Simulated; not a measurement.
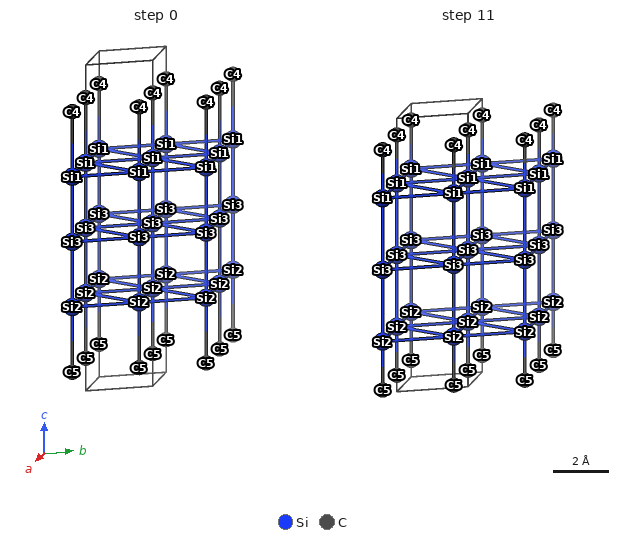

The structure of a crystal of Si$_{3}$C$_{2}$ (a generated structure, set up in P6/mmm) (coarse preliminary run) before (left) and after (right) a relaxation, at one scale.

A ball-and-stick model of the cell of the calculation, repeated 2 × 2 × 1 with one cell outlined, seen slightly off an axis.

Level of theory: DFT PBE, scalar-relativistic, plane waves, PAW.

Input file:
```yaml
crystal:
  lattice:
    - [2.59694151, 0.0, 0.0]
    - [-1.29847076, 2.24901732, 0.0]
    - [0.0, 0.0, 12.19339522]
  atoms:
    - { symbol: Si, position: [0.0, 0.0, 0.7] }
    - { symbol: Si, position: [0.0, 0.0, 0.3] }
    - { symbol: Si, position: [0.0, 0.0, 0.5] }
    - { symbol: C, position: [0.0, 0.0, 0.9] }
    - { symbol: C, position: [0.0, 0.0, 0.1] }
basis:
  ecutwfc: 420
kpoints:
  mp_grid: { grid: [6, 6, 2] }
hamiltonian:
  xc: pbe
scf:
  occupations: { method: gaussian, width: 0.1 }
  lower_state_search: "off"
output:
  forces: true
  stress: true
  eigenvalues: true
relax:
  adjacent_minimum: "off"
  f_tol: 0.04
  max_steps: 70
  cell: { stress_tol: 0.4 }
```

Launched with:
```bash
dft run input.yaml --threads 1 --pin off --max-ram 2560MiB --backend cpu --events-out ev --progress --plain --runs-dir out
```

> Describe what moved and what it gained.

The largest moves relative to the cell, 0.64 Å, are those of Si1 and Si2. Si1 goes along +c. By element the largest moves are Si 0.64 Å, C 0.40 Å. The drawn cell changes as follows: a = b 2.597 → 2.758 Å (+6.2 %), c 12.193 → 10.227 Å (−16.1 %); the volume changes by −5.4 %. Near-neighbour distances that change, for instance: C4–C5 2.439 → 1.236 Å, Si1–C4 2.439 → 1.815 Å, Si1–Si3 2.439 → 2.680 Å, Si1–Si1 2.597 → 2.758 Å. New near contacts form: C4–C5 (2.44 → 1.24 Å). The space group stays P6/mmm (No. 191). The energy falls by 6.090 eV per cell of the calculation in 9 accepted moves (11 points after the start). The largest force component goes from 2 to 0.006 eV/Å. Pressure: −11.81 GPa at the start and 0.15 GPa at the end. The line search rejected the trial step at point 4 of the run, counted from 0. The SCF was repeated once at an unchanged geometry on a basis and grid sized afresh for the cell, which shifted the energy by 9.9 meV per cell of the calculation at most.

Limits of the set-up: the k-point mesh may be coarse for a cell with partly filled bands.

Run time: the PBE cell relaxation behind this (5 atoms in its input) took 19 s of wall time on one thread of Intel Xeon at 2.7 GHz, with a peak memory of 0.35 GiB. The host was shared, and the program was a development build.
